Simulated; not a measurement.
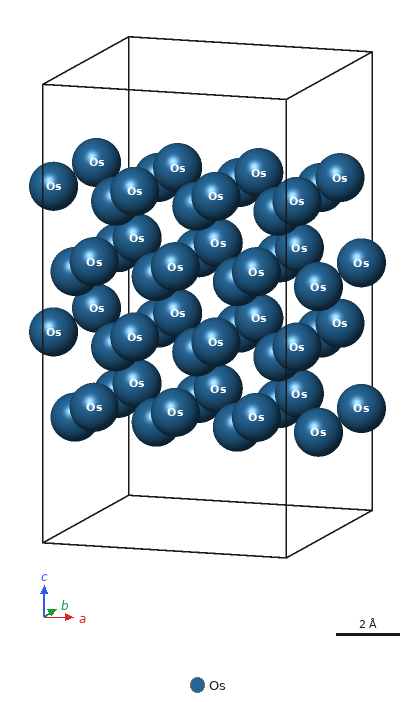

**Figure 1.** The input geometry (spheres-only view of the 3 × 2 repeat of the cell, with the vacuum cut short, seen slightly off an axis).

**Single-point calculation of Os**

Os (slab, 8 atoms in the cell), computed with DFT, PBEsol, PAW with the program's default frozen-core files, scalar-relativistic, no spin polarisation.

It belongs to a series of runs on one base structure; here: PAW files. Figures and captions count atoms from 1; the log counts them from 0 in places.

**Input**
```yaml
crystal:
  lattice:
    - [2.7280715186, 0.0, 0.0]
    - [0.0, 4.3114586305, 0.0]
    - [0.0, 0.0, 23.8753]
  atoms:
    - { symbol: Os, position: [0.0, 0.75, 0.3350750748] }
    - { symbol: Os, position: [0.5, 0.25, 0.3680600601] }
    - { symbol: Os, position: [0.5, 0.75, 0.43403003] }
    - { symbol: Os, position: [0.0, 0.25, 0.4670150147] }
    - { symbol: Os, position: [0.0, 0.75, 0.5329849853] }
    - { symbol: Os, position: [0.5, 0.25, 0.56596997] }
    - { symbol: Os, position: [0.5, 0.75, 0.6319399399] }
    - { symbol: Os, position: [0.0, 0.25, 0.6649249252] }
kpoints:
  mp_grid: { grid: [15, 10, 1] }
scf:
  occupations: { method: fermi_dirac, width: 0.08 }
hamiltonian:
  xc: pbesol
  pseudopotentials: { kind: paw }
output:
  forces: true
  stress: true
  eigenvalues: true
  populations: true
efield:
  axis: 3
  amplitude: 0
  dipole_correction: true
```

Hardware: 3 threads of Arm Neoverse V2, 24 GiB of memory available, shared host.

Launch command:
```bash
dft run input.yaml --threads 3 --pin off --max-ram 8192MiB --backend cpu --events-out ev --progress --plain --runs-dir out
```

**Log**
```
Engine: dft, aarch64-unknown-linux-gnu
Pseudopotentials: kind: paw
Pseudopotential: Os, paw, valence charge 16, recommended cutoff 420 eV (normal), Os.paw
Functional definition: PBEsol
  exchange = pbesol_x
  correlation = pbesol_c
Crystal: 8 atoms, lattice volume = 280.821 Å³
Basis set: ecut = 420 eV, 5565 PW (Γ), exchange–correlation on 40×60×320 points (8 copies of the dense FFT grid, shifted against one another)
Bands: 77, of which v1, the nominal top of the filled ones, is band 64 counted from 1 (63 counted from 0)
Symmetry: 4 space group operations
k-points: 48 of 150
Non-local potential: Os, projectors of the file, l = 0: 3, l = 1: 2, l = 2: 2, l = 3: 1
PAW form: soft (Blöchl's): semilocal exchange-correlation on the pseudo side does not see the compensation charge
PAW frozen core: Os, regenerated for the run's functional, and the local potential with it (the file was generated under x = pbe(κ = 0.804, μ = 0.2195149727645171), c = pbe(β = 0.06672455060314922))
PAW one-centre angular grid: Os, 590 points (default); XC on 64 Gauss nodes
Initial density: superposition of atomic densities (neutral atoms: chi_scale 0, normalization atom), corrected by the library's trained network
Initial wavefunctions: pseudopotential atomic-orbital guess
Functional: x = pbesol(κ = 0.804, μ = 0.12345679012345678), c = pbesol(β = 0.046)
SCF iter   1: F=—  HF=-90002.754755 eV  |F-HF|=—  |Δ(HF+E_count)|=         —  Δρ=1.30e-2  dr2=4.08e0  ethr=1.77e-3  p=0.000 e·Å  D=1.40e-14 V/Å  ΔV_dip=-0.00 eV  dr2_dipole=4.13e-9  V_vac-E_F(+/−)=5.28/5.28 eV  ⟨swp⟩=8.8  Hψ=18076  notcnv=0  defer=4
efield: sawtooth ramp at fractional position 0.9500 (placed from the atoms, in the widest stretch of the axis that holds none; the zero of the levels goes with the place), width 0.1000; the density the first Hamiltonian is built on has a dipole p = 0.000 e·Å; the dipole correction subtracts the counter field D = 1.40e-14 V/Å, which shifts the + side's vacuum level by -0.00 eV against the − side's; the planar-averaged density in the ramp window peaks in size at 1.0e-4 e/Å³
preconditioner: auto → LDOS  [metal: Δε(μ)=0.008 eV  Ē_g=5.510 eV  σ=0.080 eV  W_gap=0.03  n_scr=58 (ndim 8)  ℏωp=17.7 eV  f_vac=0.535  D(μ)=8.21/eV (n_scr^D=42)  β→1.0]
SCF iter   2: F=—  HF=-90002.637386 eV  |F-HF|=—  |Δ(HF+E_count)|=   1.17e-1  Δρ=4.10e-3  dr2=5.78e-2  ethr=1.77e-3  p=-0.000 e·Å  D=-6.16e-7 V/Å  ΔV_dip=0.00 eV  dr2_dipole=3.36e-9  V_vac-E_F(+/−)=5.25/5.25 eV  ⟨swp⟩=2.0  Hψ=4691  notcnv=0  defer=12
SCF iter   3: F=—  HF=-90002.631918 eV  |F-HF|=—  |Δ(HF+E_count)|=   5.47e-3  Δρ=1.66e-3  dr2=1.88e-2  ethr=4.51e-5  p=-0.000 e·Å  D=-4.62e-7 V/Å  ΔV_dip=0.00 eV  dr2_dipole=1.47e-9  V_vac-E_F(+/−)=5.24/5.24 eV  ⟨swp⟩=2.7  Hψ=7915  notcnv=0  defer=14
SCF iter   4: F=—  HF=-90002.628544 eV  |F-HF|=—  |Δ(HF+E_count)|=   3.37e-3  Δρ=6.47e-4  dr2=4.55e-3  ethr=1.47e-5  p=-0.000 e·Å  D=-1.95e-7 V/Å  ΔV_dip=0.00 eV  dr2_dipole=1.68e-11  V_vac-E_F(+/−)=5.22/5.22 eV  ⟨swp⟩=2.5  Hψ=5831  notcnv=0  defer=14
SCF iter   5: F=—  HF=-90002.628200 eV  |F-HF|=—  |Δ(HF+E_count)|=   3.44e-4  Δρ=1.38e-4  dr2=2.20e-4  ethr=3.55e-6  p=-0.000 e·Å  D=-1.71e-7 V/Å  ΔV_dip=0.00 eV  dr2_dipole=2.47e-12  V_vac-E_F(+/−)=5.21/5.21 eV  ⟨swp⟩=2.3  Hψ=5334  notcnv=0  defer=14
SCF iter   6: F=—  HF=-90002.628203 eV  |F-HF|=—  |Δ(HF+E_count)|=   3.67e-6  Δρ=4.32e-5  dr2=2.66e-5  ethr=1.72e-7  p=-0.000 e·Å  D=-8.12e-8 V/Å  ΔV_dip=0.00 eV  dr2_dipole=8.64e-12  V_vac-E_F(+/−)=5.21/5.21 eV  ⟨swp⟩=2.1  Hψ=5657  notcnv=0  defer=14
SCF iter   7: F=—  HF=-90002.628075 eV  |F-HF|=—  |Δ(HF+E_count)|=   1.28e-4  Δρ=2.03e-5  dr2=2.33e-6  ethr=2.08e-8  p=-0.000 e·Å  D=-2.78e-8 V/Å  ΔV_dip=0.00 eV  dr2_dipole=8.16e-13  V_vac-E_F(+/−)=5.21/5.21 eV  ⟨swp⟩=2.2  Hψ=5502  notcnv=0  defer=14
SCF iter   8: F=—  HF=-90002.628076 eV  |F-HF|=—  |Δ(HF+E_count)|=   5.98e-7  Δρ=8.86e-6  dr2=6.24e-7  ethr=1.82e-9  p=-0.000 e·Å  D=-5.96e-9 V/Å  ΔV_dip=0.00 eV  dr2_dipole=9.06e-14  V_vac-E_F(+/−)=5.20/5.20 eV  ⟨swp⟩=2.7  Hψ=6578  notcnv=0  defer=14
SCF iter   9: F=-90002.628076 eV  HF=-90002.628076 eV  |F-HF|=5.02e-8  |Δ(HF+E_count)|=   7.88e-8  Δρ=3.08e-6  dr2=3.27e-8  ethr=7.81e-11  p=-0.000 e·Å  D=-3.22e-9 V/Å  ΔV_dip=0.00 eV  dr2_dipole=1.07e-12  V_vac-E_F(+/−)=5.20/5.20 eV  ⟨swp⟩=7.4  Hψ=18031  notcnv=0
SCF 1 converged in 9 iterations: F = -90002.628076 eV  dr2 = 3.27e-8
  greatest PAW one-centre occupation: 1.000 electrons in one spin orbital (limit 2), on the Os atom at site 4 (counted from 0), in its partial waves of l = 0
```

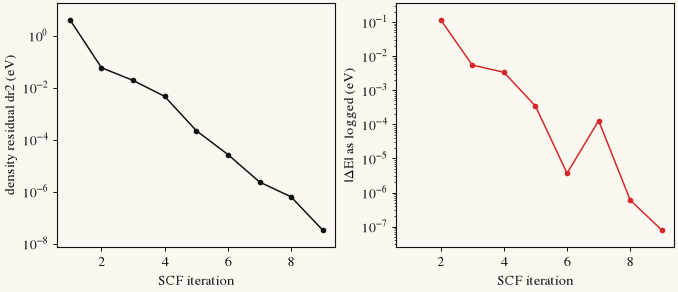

**Figure 2.** Convergence of the self-consistent field: density residual dr2 and size of the energy change against the SCF iteration. The residual falls at every step.

```
SCF converged after 9 iterations
Free energy (F): -90002.628076 eV
Harris-Foulkes:  -90002.628076 eV  (|F-HF|=5.02e-8)
Internal energy: -90002.444939 eV  (E = F + TS)
E sigma→0 (E₀):  -90002.536508 eV
Entropy (-TS):   -0.183137 eV (-22.892 meV/atom)
Fermi energy:    7.243784 eV
Dipole field:    D = -0.000001 V/Å  (p = -0.000002 e·Å, saw-weighted, corrected)
Work function:   Φ+ = 5.2030 eV   Φ− = 5.2029 eV
Levels:          The Fermi level and band energies are counted from a zero that moves with the ramp; work functions are not
--- Per-component energies (eV) ---
  E_band       = -2906.328394
  E_kinetic    = 4487.145664
  E_local      = -192152.123447  (includes V_loc(G=0)·N_el)
  E_nonlocal   = 10.765786
  E_hartree    = 94351.467567
  E_xc         = -2113.880558
  E_vxc        = -2259.459976  (∫ρ·V_xc dr)
  E_paw        = -71038.682944  (= ΣΔE_a)
  E_vpaw       = -1695.555930  (= ΣTr[D̂ρ^β])
  E_aug_tail   = -0.000642  (compensation charges beyond the density's cutoff)
  E_efield     = 0.000000  (sawtooth field / dipole correction)
  E_vefield    = 0.000000  (∫n·V_field dr)
  E_ewald      = 76450.880170
  E_core_change = 1.983464  (= ΣΔE_core)
  E_smearing   = -0.183137  (= −TS)
  E_closure    = -0.000000  (closes the sum)
  Σ components = -90002.628076   (vs F -90002.628076, Δ=0.00e0)
--- Forces (eV/Å), atoms counted from 1 ---
  atom   1  Os     0.00000000     0.00000000     1.58238923
  atom   2  Os     0.00000000     0.00000000    -0.63482952
  atom   3  Os     0.00000000     0.00000000    -0.65622977
  atom   4  Os     0.00000000     0.00000000    -0.38849540
  atom   5  Os     0.00000000     0.00000000     0.38849526
  atom   6  Os     0.00000000     0.00000000     0.65622995
  atom   7  Os     0.00000000     0.00000000     0.63482992
  atom   8  Os     0.00000000     0.00000000    -1.58238905
  max |Σ_I F_I| component: 6.09e-7 eV/Å
--- Stress (GPa, compression-positive) ---
       -6.277993       0.000000       0.000000
        0.000000      -4.980797       0.000000
        0.000000       0.000000      -3.299587
  P = ⅓ Tr σ = -4.8528 GPa (-48.528 kbar)
--- Band table (eV; the first three rows and the last of 48) ---
  k-point 0: bands = ["-79.4773", "-79.4304", "-79.3708", "-79.3635", "-79.2702", "-79.2694", "-78.9914", "-78.9914", "-39.4425", "-39.2498", "-39.1954", "-39.0426", "-38.9840", "-38.9059", "-38.8652", "-38.7839", "-38.7504", "-38.6341", "-38.5650", "-38.5058", "-38.4775", "-38.4698", "-38.4092", "-38.4017", "-38.3986", "-38.3724", "-38.3549", "-38.3237", "-38.1299", "-38.1286", "-38.0245", "-38.0239", "-3.3896", "-1.9655", "-0.4910", "-0.2943", "0.0792", "0.0975", "0.8625", "0.8998", "1.0122", "2.2654", "3.1577", "3.4605", "3.7376", "3.9303", "4.0979", "4.0992", "4.3527", "4.5014", "4.5558", "4.6579", "4.6977", "4.8392", "5.0822", "5.2057", "5.2322", "5.2969", "5.3372", "5.4878", "5.6786", "5.7183", "5.8562", "5.8624", "6.3705", "6.4746", "7.0492", "7.5111", "7.6429", "7.8949", "8.6888", "8.9175", "9.0873", "9.2031", "9.5610", "9.6255", "9.9282"]
  k-point 1: bands = ["-79.4747", "-79.4287", "-79.3733", "-79.3649", "-79.2699", "-79.2691", "-78.9919", "-78.9919", "-39.4193", "-39.2707", "-39.1772", "-39.0895", "-38.9472", "-38.8762", "-38.8592", "-38.7824", "-38.7436", "-38.6286", "-38.5735", "-38.5008", "-38.4842", "-38.4767", "-38.4118", "-38.4013", "-38.3956", "-38.3916", "-38.3472", "-38.3243", "-38.1443", "-38.1431", "-38.0280", "-38.0274", "-3.2674", "-1.8675", "-0.4621", "-0.2775", "-0.0846", "0.1558", "0.8885", "0.9281", "1.3284", "2.2851", "3.0607", "3.4098", "3.5888", "3.7457", "3.8289", "4.1210", "4.3043", "4.3418", "4.4312", "4.5116", "4.6729", "4.9594", "4.9732", "5.0198", "5.2835", "5.2944", "5.3246", "5.6979", "5.9526", "5.9818", "6.1145", "6.1549", "6.4342", "6.5442", "7.0307", "7.4870", "7.6326", "7.8426", "8.3270", "8.8561", "9.0847", "9.1595", "9.5190", "9.5672", "9.8133"]
  k-point 2: bands = ["-79.4671", "-79.4237", "-79.3805", "-79.3690", "-79.2692", "-79.2684", "-78.9933", "-78.9933", "-39.3533", "-39.3045", "-39.1468", "-39.1382", "-38.9579", "-38.8099", "-38.7931", "-38.7797", "-38.7240", "-38.6124", "-38.5889", "-38.5158", "-38.4967", "-38.4852", "-38.4362", "-38.4270", "-38.3932", "-38.3874", "-38.3416", "-38.3257", "-38.1842", "-38.1793", "-38.0375", "-38.0369", "-2.9115", "-1.5864", "-0.3716", "-0.3375", "-0.1888", "0.3104", "0.9911", "1.0048", "1.8596", "2.1225", "2.8080", "3.0226", "3.3837", "3.5363", "3.7880", "3.8831", "4.0967", "4.1643", "4.2862", "4.3929", "4.6763", "4.7929", "4.8450", "4.9218", "5.2183", "5.2366", "5.4868", "6.1104", "6.2763", "6.3261", "6.3725", "6.4464", "6.7445", "6.9997", "7.2873", "7.3862", "7.6147", "7.6825", "7.7388", "8.5893", "9.0315", "9.0481", "9.3666", "9.3893", "9.5191"]
  k-point 47: bands = ["-79.3808", "-79.3808", "-79.3763", "-79.3763", "-79.2390", "-79.2390", "-78.9681", "-78.9681", "-39.3502", "-39.3502", "-39.3445", "-39.3445", "-39.0721", "-39.0721", "-39.0455", "-39.0455", "-38.7478", "-38.7478", "-38.6972", "-38.6972", "-38.6044", "-38.6044", "-38.5799", "-38.5799", "-38.5085", "-38.5085", "-38.3569", "-38.3569", "-38.3238", "-38.3238", "-38.2357", "-38.2357", "-0.0402", "-0.0402", "-0.0159", "-0.0159", "0.8394", "0.8394", "1.1789", "1.1789", "2.0154", "2.0154", "2.1788", "2.1788", "2.7771", "2.7771", "3.0998", "3.0998", "4.2134", "4.2134", "5.0565", "5.0565", "5.2636", "5.2636", "5.5601", "5.5601", "5.9518", "5.9518", "6.1641", "6.1641", "7.3760", "7.3760", "7.7624", "7.7624", "7.9705", "7.9705", "8.7687", "8.7687", "9.4220", "9.4220", "9.5263", "9.5263", "10.3314", "10.3314", "10.7967", "10.7967", "11.0245"]
--- Löwdin populations: 8 sites ---
  site symbol       q [e]
     0     Os     15.8611
     1     Os     15.8483
     2     Os     15.8025
     3     Os     15.7987
     4     Os     15.7987
     5     Os     15.8025
     6     Os     15.8483
     7     Os     15.8611
  spilling = 0.010773 (of n_electrons = 128.000000)
```

**File populations.tsv**
```
# site	symbol	l	j	q
# orbitals = lowdin
# n_electrons = 128.000000
# spilling = 0.010773
0	Os	0_5S	-	1.990535
0	Os	0_6S	-	1.017505
0	Os	1_5P	-	5.993354
0	Os	2_5D	-	6.859702
1	Os	0_5S	-	1.987084
1	Os	0_6S	-	1.015672
1	Os	1_5P	-	5.994950
1	Os	2_5D	-	6.850602
2	Os	0_5S	-	1.985093
2	Os	0_6S	-	0.941329
2	Os	1_5P	-	5.995694
2	Os	2_5D	-	6.880360
3	Os	0_5S	-	1.984814
3	Os	0_6S	-	0.917121
3	Os	1_5P	-	5.995973
3	Os	2_5D	-	6.900745
4	Os	0_5S	-	1.984814
4	Os	0_6S	-	0.917121
4	Os	1_5P	-	5.995973
4	Os	2_5D	-	6.900745
5	Os	0_5S	-	1.985093
5	Os	0_6S	-	0.941329
5	Os	1_5P	-	5.995694
5	Os	2_5D	-	6.880360
6	Os	0_5S	-	1.987084
6	Os	0_6S	-	1.015672
6	Os	1_5P	-	5.994950
6	Os	2_5D	-	6.850602
7	Os	0_5S	-	1.990535
7	Os	0_6S	-	1.017505
7	Os	1_5P	-	5.993354
7	Os	2_5D	-	6.859703
```

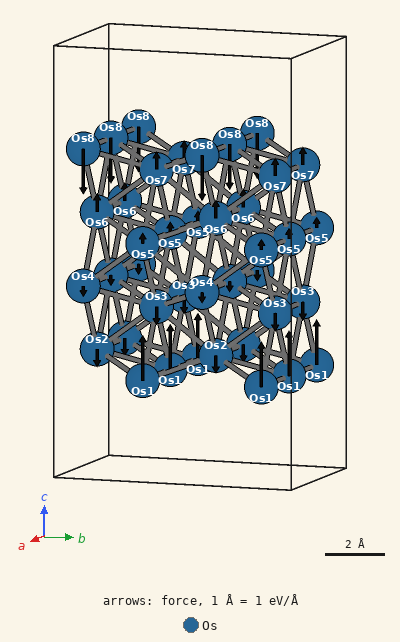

**Figure 3.** Forces on the atoms as black arrows (ball-and-stick view of the 2 × 2 repeat of the cell, with the vacuum cut short, seen slightly off an axis; atoms are numbered from 1 in the order of the input). The largest act on Os1, Os8 (1.58 eV/Å); Os3, Os6 (0.66 eV/Å); Os2, Os7 (0.63 eV/Å). The geometry is not a stationary point of this energy.

**Key numbers**

```json
{"quantity": "outcome", "value": "converged"}
{"quantity": "electrons treated", "value": "128"}
{"quantity": "free energy", "value": "−90002.6281 eV"}
{"quantity": "Fermi energy", "value": "7.244 eV"}
{"quantity": "largest force (length of the vector)", "value": "1.582 eV/Å"}
{"quantity": "wall time", "value": "45 s (CPU time 2.2 min)"}
{"quantity": "peak memory", "value": "1 GiB"}
```

**Notes**

Spin–orbit coupling is left out, which matters for Os.
